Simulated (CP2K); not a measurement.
# Inner-shell spectrum of cyanopyrazine, part 3 of 3

Where do the core excitations of cyanopyrazine lie (C K edge), and which settings decide that?

CP2K 2026.2; core excitations of cyanopyrazine by linear-response TDDFT with core-valence separation.

So far. Step 6 (Another basis, C K edge): Against PBEh(45%) in aug-cc-pVDZ, the leading lines move by -0.30 eV (C2, to 281.47), -0.23 eV (C3, to 281.94), -0.27 eV (C4, to 281.32), -0.26 eV (C6, to 281.08) and -0.25 eV (C7, to 281.34). Step 7 (Full TDDFT, C K edge): Against PBEh(45%) in aug-cc-pVDZ, the leading lines stay where they were.

### Step 8. Another input, C K edge

Level of this step: core excitations by linear-response TDDFT with core-valence separation, all-electron GAPW, PBEh(45%) (CP2K).

In this try the input is made faulty on purpose, to show what that does.

Input file run.inp:

```
&GLOBAL
  PROJECT mol
  RUN_TYPE ENERGY
  PRINT_LEVEL LOW
  PREFERRED_DIAG_LIBRARY SCALAPACK
&END GLOBAL
&FORCE_EVAL
  &DFT
    BASIS_SET_FILE_NAME EMSL_BASIS_SETS
    POTENTIAL_FILE_NAME POTENTIAL
    AUTO_BASIS RI_XAS MEDIUM
    CHARGE 0
    &MGRID
      CUTOFF 300
      REL_CUTOFF 50
      NGRIDS 5
    &END MGRID
    &QS
      METHOD GAPW
    &END QS
    &POISSON
      PERIODIC NONE
      PSOLVER WAVELET
    &END POISSON
    &SCF
      SCF_GUESS ATOMIC
      EPS_SCF 1.0E-07
      MAX_SCF 3
    &END SCF
    &XC
      &XC_FUNCTIONAL
        &HYB_GGA_XC_PBEH
          _BETA 0.45
        &END HYB_GGA_XC_PBEH
      &END XC_FUNCTIONAL
      &HF
        FRACTION 0.45
        &MEMORY
          MAX_MEMORY 4800
        &END MEMORY
      &END HF
    &END XC
    &XAS_TDP
      &DONOR_STATES
        DEFINE_EXCITED BY_INDEX
        ATOM_LIST 2 3 4 6 7
        STATE_TYPES 1s 1s 1s 1s 1s
        N_SEARCH 8
        LOCALIZE
      &END DONOR_STATES
      TAMM_DANCOFF T
      N_EXCITED 30
      GRID C 150 200
      &KERNEL
        RI_REGION 3
        &XC_FUNCTIONAL
          &HYB_GGA_XC_PBEH
            _BETA 0.45
          &END HYB_GGA_XC_PBEH
        &END XC_FUNCTIONAL
        &EXACT_EXCHANGE
          FRACTION 0.45
        &END EXACT_EXCHANGE
      &END KERNEL
    &END XAS_TDP
    &LOCALIZE
    &END LOCALIZE
  &END DFT
  &SUBSYS
    &CELL
      ABC 15 15 15
      PERIODIC NONE
    &END CELL
    &TOPOLOGY
      &CENTER_COORDINATES
      &END CENTER_COORDINATES
    &END TOPOLOGY
    &COORD
      N     3.512104   -0.517033   -0.070904
      C     2.353771   -0.383720   -0.043623
      C     0.929570   -0.172251   -0.015526
      C     0.409762    1.133071    0.071512
      N    -0.909991    1.365786    0.094555
      C    -1.701423    0.282920    0.031734
      C    -1.181663   -1.015389   -0.054649
      N     0.133143   -1.260411   -0.078668
      H     1.074336    1.997964    0.120526
      H    -2.779592    0.454267    0.049829
      H    -1.840018   -1.885202   -0.104786
    &END COORD
    &KIND N
      BASIS_SET aug-cc-pVDZ
      POTENTIAL ALL
    &END KIND
    &KIND C
      BASIS_SET aug-cc-pVDZ
      POTENTIAL ALL
    &END KIND
    &KIND H
      BASIS_SET aug-cc-pVDZ
      POTENTIAL ALL
    &END KIND
  &END SUBSYS
&END FORCE_EVAL
```

On the command line:

```
$ OMP_NUM_THREADS=2 cp2k.psmp -i run.inp -o run.out
```

Numbers of over 12 decimals in the logs are rounded to 6 here.

Output:

```text
[banner, memory and clock lines left out]
 [... set-up lines ...]
 [... banner ...]
 TOTAL NUMBERS AND MAXIMUM NUMBERS
  Total number of            - Atomic kinds:                                   3
                             - Atoms:                                         11
                             - Shell sets:                                    79
                             - Shells:                                        87
                             - Primitive Cartesian functions:                157
                             - Cartesian basis functions:                    227
                             - Spherical basis functions:                    211
  Maximum angular momentum of the orbital basis functions:                     2
 SCF PARAMETERS         Density guess:                                    ATOMIC
                        max_scf:                                               3
                        max_scf_history:                                       0
                        max_diis:                                              4
                        eps_scf:                                        1.00E-07
                        eps_scf_history:                                0.00E+00
                        eps_diis:                                       1.00E-01
                        eps_eigval:                                     1.00E-05
                        level_shift [a.u.]:                             0.000000
                        Mixing method:                           DIRECT_P_MIXING
                        No outer SCF
 Extrapolation method: initial_guess
 Number of electrons:                                                         54
 Number of occupied orbitals:                                                 27
 Number of molecular orbitals:                                                27
 Number of orbital functions:                                                211
 Number of independent orbital functions:                                    211
 SCF WAVEFUNCTION OPTIMIZATION
  Step     Update method      Time    Convergence         Total energy    Change
     1 P_Mix/Diag. 0.40E+00   22.8     2.50274552      -358.5247900846 -3.59E+02
     2 P_Mix/Diag. 0.40E+00    4.8     1.70356340      -357.3209625167  1.20E+00
     3 P_Mix/Diag. 0.40E+00    4.8     0.75418816      -356.7698940561  5.51E-01
  Leaving inner SCF loop after reaching     3 steps.
  Electronic density on regular grids:        -39.1702914755       14.8297085245
  Core density on regular grids:               54.0000000000       -0.0000000000
  Hard and soft densities (Lebedev):         -287.4660802980     -272.6363714869
  Total Rho_soft + Rho1_hard - Rho1_soft      -54.0000002866
  Total charge density (r-space):              -0.0000002866
  Total Rho_soft + Rho0_soft (g-space):        -0.0000003529
  Overlap energy of the core charge distribution:               2.83284e-05
  Self energy of the core charge distribution:               -293.193885
  Core Hamiltonian energy:                                    -59.231861
  Hartree energy:                                             111.579354
  Exchange-correlation energy:                                -10.456603
  Hartree-Fock Exchange energy:                               -20.858701
  GAPW| Exc from hard and soft atomic rho1:                   -16.862399
  GAPW| local Eh = 1 center integrals:                        -67.745827
  Total energy:                                              -356.769894
 *******************************************************************************
 *   ___                                                                       *
 *  /   \                                                                      *
 * [ABORT]                                                                     *
 *  \___/     SCF run NOT converged. To continue the calculation regardless,   *
 *    |             please set the keyword IGNORE_CONVERGENCE_FAILURE.         *
 *  O/|                                                                        *
 * /| |                                                                        *
 * / \                                                            qs_scf.F:702 *
 *******************************************************************************
```

The job ended after 35 s (2 threads of Arm Neoverse V1, shared host; peak memory 2.6 GiB).

The run stopped without converging, so none of its numbers is a property of the system.

The fault put into the input: the SCF is cut at three steps.

### Step 9. The C K edge level by level

```
           level  exact exchange (%)  C2 (eV)  C3 (eV)  C4 (eV)  C6 (eV)  C7 (eV)
             PBE                   0  270.21*   268.70   268.82   267.99   268.62
       PBEh(45%)                  45   281.77   282.17   281.59   281.34   281.59
PBEh(45%) + GW2X                  45   288.24   287.55   287.22   287.00   287.31
```

Leading lines; a star marks one with a weaker line over the strength cut below it.

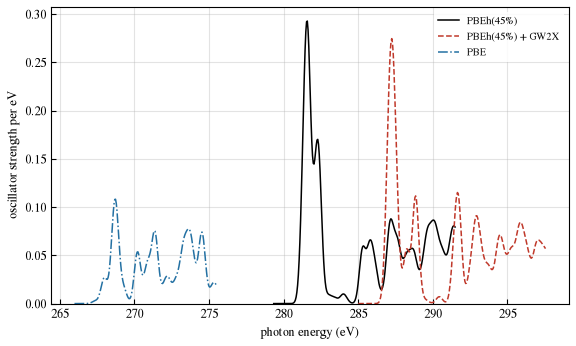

The spectrum at each level.

### Step 10. What came out

```yaml
c_1s_ionisation_energy_pbeh_45_gw2x: C2 294.14, C3 294.33, C4 293.99, C6 293.89 and C7 293.88 eV
c_k_edge_leading_lines_pbeh_45_gw2x: C2 288.24 eV, C3 287.55 eV, C4 287.22 eV, C6 287.00 eV and C7 287.31 eV
```

At PBEh(45%) + GW2X the leading lines run from C6 (bonded to C, N and H) to C2 (bonded to C and N) over 1.24 eV. Lines are vertical, at one geometry, with no vibrational structure. GW2X ionisation energies and lines can be off by 1 to 2 eV either way, and a good line position may hide errors that cancel. These values hold no scalar relativity, about 0.1 eV for C 1s. Rydberg lines, and the discretised continuum above threshold, depend on the basis and the box.

[Banner, clock and machine lines of the logs are left out without a mark of their own.]

[Logs are printed without paths, hosts, clocks, repeated set-up lines and the standing remarks that a program may print on its own settings, such as how far it seeks lower states.]

[Hosts, paths, dates, database ids (printed as entryN), source tags and the programs' standing remarks are cut or masked in the printed files.]
